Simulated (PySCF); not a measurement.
# HF/cc-pVDZ (density fitting with def2-svp-ri, max memory mb 1860) run of BF3H3N (SMILES [NH3+][B-](F)(F)F)

What is the vertical ionisation energy of BF3H3N at HF/cc-pVDZ (density fitting with def2-svp-ri, max memory mb 1860)? 

The results are computed with PySCF 2.14.0.

## 1. Starting point

The species is BF3H3N (8 atoms), typed as a singlet with charge 0. As SMILES, `[NH3+][B-](F)(F)F`. Geometry: relaxed at PBE0-D4/def2-TZVP.

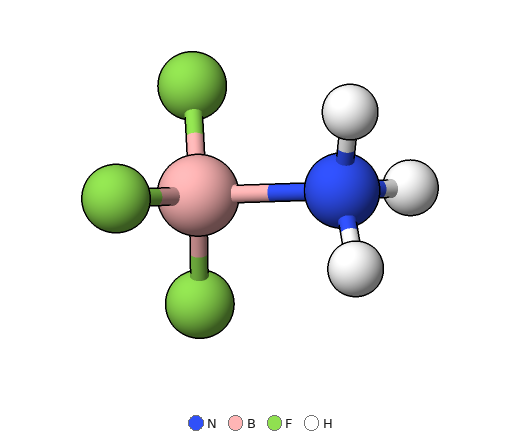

The structure, seen from a chosen angle (nitrogen blue, boron pink, fluorine green, hydrogen white).

## 2. The energy at HF/cc-pVDZ (density fitting with def2-svp-ri, max memory mb 1860)

Input file input.xyz:

```xyz
8

N     -0.501800    -0.052400     0.645700
B      0.531500     0.038700    -0.668100
F      1.521100    -0.860400    -0.378100
F     -0.251400    -0.312100    -1.733900
F      0.943600     1.343300    -0.679400
H     -1.280300     0.587300     0.522000
H     -0.006300     0.194600     1.496700
H     -0.864300    -0.996100     0.739300
```

Input file calc.py:

```python
from pyscf import gto

mol = gto.M(
    atom='input.xyz',
    charge=0,
    spin=0,
    basis='cc-pvdz',
    verbose=4,
    max_memory=1860,
)

myscf = mol.RHF()
myscf = myscf.density_fit(auxbasis='def2-svp-ri')
myscf.conv_tol = 1e-10
myscf.kernel()
if not myscf.converged:
    myscf = myscf.newton().run(myscf.mo_coeff, myscf.mo_occ)

e_final = myscf.e_tot
print('E(%s) = %.9f' % ('HF', e_final))
```

Started as:

```
$ OMP_NUM_THREADS=1 python calc.py
```

Log:

```text
PySCF version 2.14.0

[INPUT] num. atoms = 8
[INPUT] num. electrons = 42
[INPUT] charge = 0
[INPUT] spin (= nelec alpha-beta = 2S) = 0
[INPUT] symmetry False subgroup None
[INPUT] Mole.unit = angstrom
[INPUT] Symbol           X                Y                Z      unit          X                Y                Z       unit  Magmom
[INPUT]  1 N     -0.501800000000  -0.052400000000   0.645700000000 AA   -0.948264569307  -0.099021648927   1.220196158632 Bohr   0.0
[INPUT]  2 B      0.531500000000   0.038700000000  -0.668100000000 AA    1.004389435206   0.073132401021  -1.262526023822 Bohr   0.0
[INPUT]  3 F      1.521100000000  -0.860400000000  -0.378100000000 AA    2.874462408076  -1.625920357576  -0.714505447698 Bohr   0.0
[INPUT]  4 F     -0.251400000000  -0.312100000000  -1.733900000000 AA   -0.475077147716  -0.589783523477  -3.276596127383 Bohr   0.0
[INPUT]  5 F      0.943600000000   1.343300000000  -0.679400000000 AA    1.783145571140   2.538469103128  -1.283879929030 Bohr   0.0
[INPUT]  6 H     -1.280300000000   0.587300000000   0.522000000000 AA   -2.419416357281   1.109836152957   0.986437037023 Bohr   0.0
[INPUT]  7 H     -0.006300000000   0.194600000000   1.496700000000 AA   -0.011905274585   0.367740703840   2.828353090637 Bohr   0.0
[INPUT]  8 H     -0.864300000000  -0.996100000000   0.739300000000 AA   -1.633290289462  -1.882356192679   1.397074523891 Bohr   0.0

nuclear repulsion = 191.439123175079
number of shells = 34
number of NR pGTOs = 151
number of NR cGTOs = 85
basis = cc-pvdz
ecp = {}

******** <class 'pyscf.df.df_jk.DFRHF'> ********
method = DFRHF
initial guess = minao
damping factor = 0
level_shift factor = 0
DIIS = <class 'pyscf.scf.diis.CDIIS'>
diis_start_cycle = 1
diis_space = 8
diis_damp = 0
SCF conv_tol = 1e-10
SCF conv_tol_grad = None
SCF max_cycles = 50
direct_scf = False
Set gradient conv threshold to 1e-05
Initial guess from minao.
******** <class 'pyscf.df.df.DF'> ********
auxbasis = def2-svp-ri
init E= -379.843788584053
  HOMO = -0.43486367954224  LUMO = 0.106917725143215  gap/eV = 14.74262
cycle= 1 E= -379.316892885786  delta_E= 0.527  |g|= 0.779  |ddm|= 2.32
  HOMO = -0.496970132572506  LUMO = 0.0967003846581624  gap/eV = 16.15460
cycle= 2 E= -379.410679300205  delta_E= -0.0938  |g|= 0.427  |ddm|= 0.74
  HOMO = -0.549968243741913  LUMO = 0.12270501265166  gap/eV = 18.30437
cycle= 3 E= -379.438955300818  delta_E= -0.0283  |g|= 0.0462  |ddm|= 0.218
  HOMO = -0.548735237171368  LUMO = 0.130381267551464  gap/eV = 18.47970
cycle= 4 E= -379.439656292869  delta_E= -0.000701  |g|= 0.00797  |ddm|= 0.0558
  HOMO = -0.549373101294764  LUMO = 0.130663979093255  gap/eV = 18.50475
cycle= 5 E= -379.439683912733  delta_E= -2.76e-05  |g|= 0.00218  |ddm|= 0.0111
  HOMO = -0.549731269240047  LUMO = 0.130548819390653  gap/eV = 18.51136
cycle= 6 E= -379.439686189713  delta_E= -2.28e-06  |g|= 0.000628  |ddm|= 0.00326
  HOMO = -0.54965851264373  LUMO = 0.130639319241948  gap/eV = 18.51185
cycle= 7 E= -379.439686319207  delta_E= -1.29e-07  |g|= 0.000163  |ddm|= 0.000655
  HOMO = -0.549695331510633  LUMO = 0.130643021873321  gap/eV = 18.51295
cycle= 8 E= -379.43968633042  delta_E= -1.12e-08  |g|= 3.62e-05  |ddm|= 0.000229
  HOMO = -0.54968314307843  LUMO = 0.130645484844445  gap/eV = 18.51268
cycle= 9 E= -379.439686330897  delta_E= -4.77e-10  |g|= 6.73e-06  |ddm|= 4.68e-05
  HOMO = -0.549683474620987  LUMO = 0.130645849669602  gap/eV = 18.51270
cycle= 10 E= -379.439686330921  delta_E= -2.34e-11  |g|= 1.17e-06  |ddm|= 1.19e-05
  HOMO = -0.549683350557384  LUMO = 0.130645785239387  gap/eV = 18.51270
Extra cycle  E= -379.439686330924  delta_E= -3.07e-12  |g|= 4.01e-07  |ddm|= 1.74e-06
converged SCF energy = -379.439686330924
E(HF) = -379.439686331
```

Wall time 1.2 s (1 thread of Arm Neoverse V1, shared host); peak memory 0.13 GiB.

## 3. The doublet cation

input.xyz is that of step 2.

Input file input.py:

```python
from pyscf import gto

mol = gto.Mole()
mol.atom = 'input.xyz'
mol.max_memory = 1860
mol.spin = 1
mol.verbose = 4
mol.charge = 1
mol.basis = 'cc-pvdz'
mol.build()

mf = mol.UHF()
mf = mf.density_fit(auxbasis='def2-svp-ri')
mf.conv_tol = 1e-10
mf.kernel()
if not mf.converged:
    mf = mf.newton().run(mf.mo_coeff, mf.mo_occ)

etot = mf.e_tot
print('E(%s) = %.9f' % ('HF', etot))
```

Started as:

```
$ OMP_NUM_THREADS=1 python input.py
```

Log:

```text
PySCF version 2.14.0

[INPUT] num. atoms = 8
[INPUT] num. electrons = 41
[INPUT] charge = 1
[INPUT] spin (= nelec alpha-beta = 2S) = 1
[INPUT] symmetry False subgroup None
[INPUT] Mole.unit = angstrom
[INPUT] Symbol           X                Y                Z      unit          X                Y                Z       unit  Magmom
[INPUT]  1 N     -0.501800000000  -0.052400000000   0.645700000000 AA   -0.948264569307  -0.099021648927   1.220196158632 Bohr   0.0
[INPUT]  2 B      0.531500000000   0.038700000000  -0.668100000000 AA    1.004389435206   0.073132401021  -1.262526023822 Bohr   0.0
[INPUT]  3 F      1.521100000000  -0.860400000000  -0.378100000000 AA    2.874462408076  -1.625920357576  -0.714505447698 Bohr   0.0
[INPUT]  4 F     -0.251400000000  -0.312100000000  -1.733900000000 AA   -0.475077147716  -0.589783523477  -3.276596127383 Bohr   0.0
[INPUT]  5 F      0.943600000000   1.343300000000  -0.679400000000 AA    1.783145571140   2.538469103128  -1.283879929030 Bohr   0.0
[INPUT]  6 H     -1.280300000000   0.587300000000   0.522000000000 AA   -2.419416357281   1.109836152957   0.986437037023 Bohr   0.0
[INPUT]  7 H     -0.006300000000   0.194600000000   1.496700000000 AA   -0.011905274585   0.367740703840   2.828353090637 Bohr   0.0
[INPUT]  8 H     -0.864300000000  -0.996100000000   0.739300000000 AA   -1.633290289462  -1.882356192679   1.397074523891 Bohr   0.0

nuclear repulsion = 191.439123175079
number of shells = 34
number of NR pGTOs = 151
number of NR cGTOs = 85
basis = cc-pvdz
ecp = {}

******** <class 'pyscf.df.df_jk.DFUHF'> ********
method = DFUHF
initial guess = minao
damping factor = 0
level_shift factor = 0
DIIS = <class 'pyscf.scf.diis.CDIIS'>
diis_start_cycle = 1
diis_space = 8
diis_damp = 0
SCF conv_tol = 1e-10
SCF conv_tol_grad = None
SCF max_cycles = 50
direct_scf = False
number electrons alpha = 21  beta = 20
Set gradient conv threshold to 1e-05
******** <class 'pyscf.df.df.DF'> ********
auxbasis = def2-svp-ri
init E= -379.843788584053
[... the frontier-level lines of each cycle are left out ...]

cycle= 1 E= -378.702568456143  delta_E= 1.14  |g|= 0.71  |ddm|= 1.67
cycle= 2 E= -378.86154386788  delta_E= -0.159  |g|= 0.486  |ddm|= 0.776
cycle= 3 E= -378.943619279761  delta_E= -0.0821  |g|= 0.0577  |ddm|= 0.26
cycle= 4 E= -378.946207151966  delta_E= -0.00259  |g|= 0.0233  |ddm|= 0.0592
cycle= 5 E= -378.946702938545  delta_E= -0.000496  |g|= 0.0107  |ddm|= 0.0237
cycle= 6 E= -378.946855593584  delta_E= -0.000153  |g|= 0.0042  |ddm|= 0.0157
cycle= 7 E= -378.946882243976  delta_E= -2.67e-05  |g|= 0.00189  |ddm|= 0.00681
cycle= 8 E= -378.946889372142  delta_E= -7.13e-06  |g|= 0.000734  |ddm|= 0.0037
cycle= 9 E= -378.946890934874  delta_E= -1.56e-06  |g|= 0.00033  |ddm|= 0.00188
cycle= 10 E= -378.946891266861  delta_E= -3.32e-07  |g|= 0.000186  |ddm|= 0.000809
cycle= 11 E= -378.946891386155  delta_E= -1.19e-07  |g|= 7.42e-05  |ddm|= 0.000616
cycle= 12 E= -378.946891398902  delta_E= -1.27e-08  |g|= 4.46e-05  |ddm|= 0.000156
cycle= 13 E= -378.946891402889  delta_E= -3.99e-09  |g|= 1.15e-05  |ddm|= 0.000127
cycle= 14 E= -378.946891403057  delta_E= -1.68e-10  |g|= 6.06e-06  |ddm|= 2.82e-05
cycle= 15 E= -378.946891403093  delta_E= -3.64e-11  |g|= 2.74e-06  |ddm|= 8.68e-06
Extra cycle  E= -378.946891403106  delta_E= -1.22e-11  |g|= 2.21e-06  |ddm|= 3.73e-06
converged SCF energy = -378.946891403106  <S^2> = 0.77541727  2S+1 = 2.0252578
E(HF) = -378.946891403
```

It took 1.9 s on 1 thread of Arm Neoverse V1, shared host; peak memory 0.15 GiB.

## 4. What came out

At HF/cc-pVDZ (density fitting with def2-svp-ri, max memory mb 1860):

| quantity | value |
| --- | --- |
| singlet BF3H3N: total energy | -379.43969 Eh |
| singlet BF3H3N: dipole moment | 6.48 D |
| singlet BF3H3N: HOMO energy | -14.96 eV |
| singlet BF3H3N: LUMO energy | 3.56 eV |
| singlet BF3H3N: HOMO–LUMO gap | 18.51 eV |
| doublet cation: total energy | -378.94689 Eh |
| doublet cation: HOMO energy (highest over α and β) | -22.10 eV |
| doublet cation: LUMO energy (lowest over α and β) | -11.84 eV |
| doublet cation: ⟨S²⟩ | 0.775 |
| vertical ionisation energy (to the doublet cation) | 13.410 eV |

**Reading.** The vertical ionisation energy comes to 13.41 eV (1294 kJ/mol). The negative HOMO energy of the first species, 14.96 eV, lies 1.55 eV above that difference. Mulliken charges (singlet BF3H3N) run from -0.32 on F3 to +0.56 on B2; they depend strongly on the basis. Mulliken charges (doublet cation) run from -0.17 on F3 to +0.52 on B2; they depend strongly on the basis.
